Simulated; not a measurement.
# Relaxation around Rb on the B site in BN

Rb on the B site in BN, a crystal with space group F4̄3m: charge state −2, in a supercell of 128 atoms. The atoms were relaxed with r²SCAN.

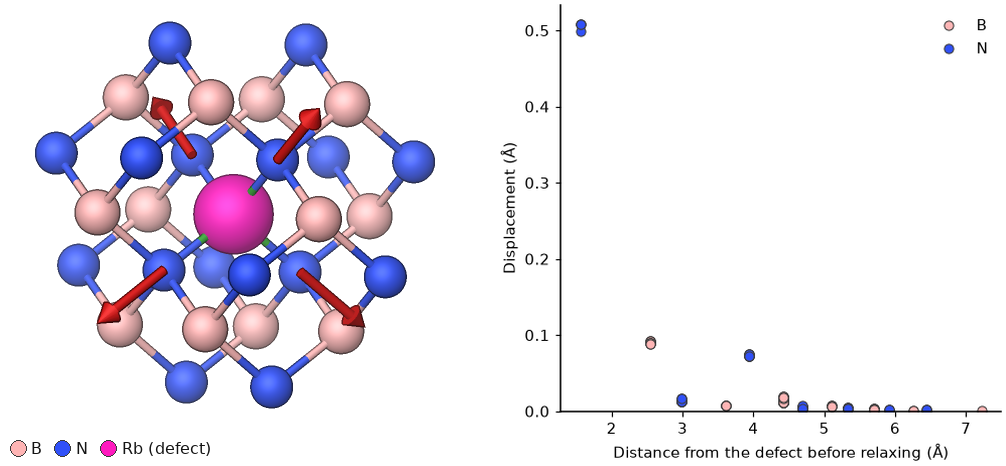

Left: the surroundings of the defect before relaxing, with arrows 3 times as long as the displacements. Right: how far each other atom moves.

The nearest neighbours of the Rb atom are four N. Their distance from it grows from 1.56 to 2.07 Å on average. The largest displacement of another atom is 0.51 Å; beyond 5.1 Å, half the shortest distance between a defect and its periodic image, no atom moves by more than 0.01 Å.

The run (relaxation of atoms, r2SCAN, RbB63N64, 128 atoms, charge -2, k-mesh 1×1×1, cutoff 500 eV) took 2.7 min on 4 threads of Intel Xeon Platinum 8259CL at 2.50GHz (Skylake/Cascade Lake), shared host.
